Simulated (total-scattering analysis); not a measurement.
# The surroundings of an atom in liquid Al₂O₃

The sample is liquid Al₂O₃ at 2500 K, 70 atoms in a periodic box. The method: ab initio molecular dynamics, DFT, PBE, plane waves, PAW, Langevin thermostat, no spin, fixed volume, run in the unnamed code. The density is 2.62 g/cm³. All curves are averages over 2.9 ps. That is long enough for bond lengths and angles, too short for slow changes of the network. It starts from the last frame of a classical run.

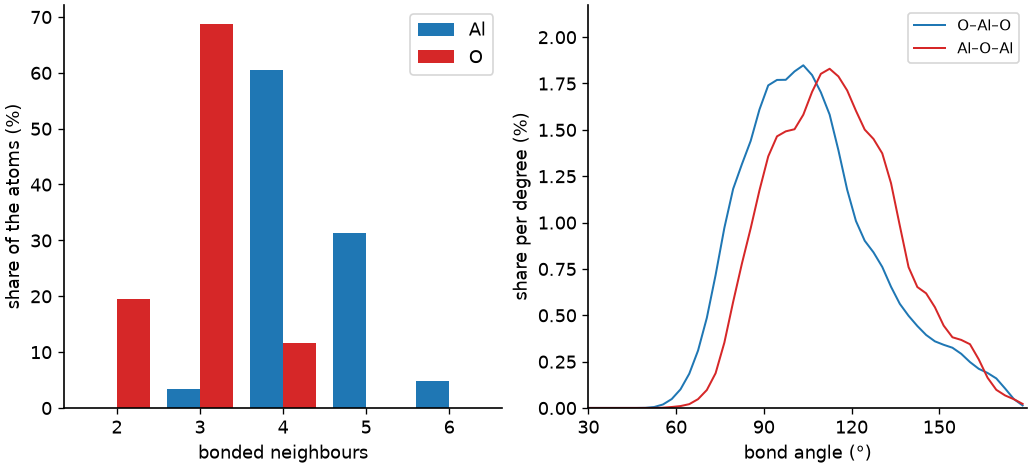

Two atoms count as bonded up to 2.60 Å for Al–O, the first minimum of their pair function; no other pairs are counted. 60 % of the Al atoms have four neighbours (4.38 on average). 69 % of the O atoms have three neighbours (2.92 on average). The O–Al–O angle is most common between 88° and 112°. The Al–O–Al angle is most common between 94° and 122°.

Unless a measurement is named, the values are calculated.

The run (unnamed code, dynamics of 2552 steps, PBE, Al2O3, 70 atoms, k-mesh 1×1×1, cutoff 420 eV) took 65 min on 4 threads of AMD EPYC 9R45 (Zen 5), shared host.
